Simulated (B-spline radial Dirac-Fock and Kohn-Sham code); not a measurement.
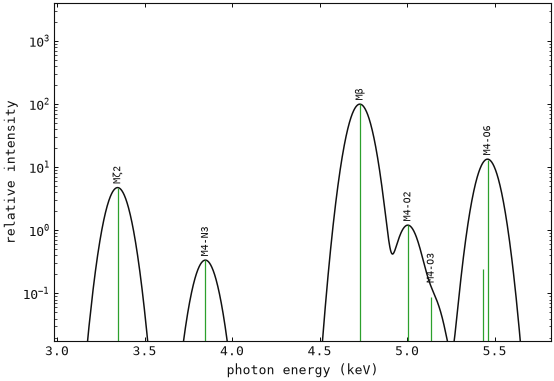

X-ray emission lines that fill an M4 (3d3/2) hole, broadened by a Gaussian of 120 eV full width, as by a silicon detector, on a logarithmic intensity axis. Multiplet splitting by the open shell is left out. Species: the ion Db⁶⁺ in the configuration [Rn] 5f13. The calculation used independent-particle rates on relativistic LDA orbitals of the hole state (multipoles to L = 3), energies from Dirac–Fock ΔSCF (a B-spline radial code).

Question: How far apart are M4-N6 (Mβ) and M4-O6, and what is their intensity ratio?

Answer: 730 eV apart, with M4-O6 at 0.13 of the intensity of M4-N6.

Question: Which line is the strongest, where is it and what share of the photons does it carry?

Answer: M4-N6 (Mβ) at 4.7301 keV, 83.4 % of the radiative decays.
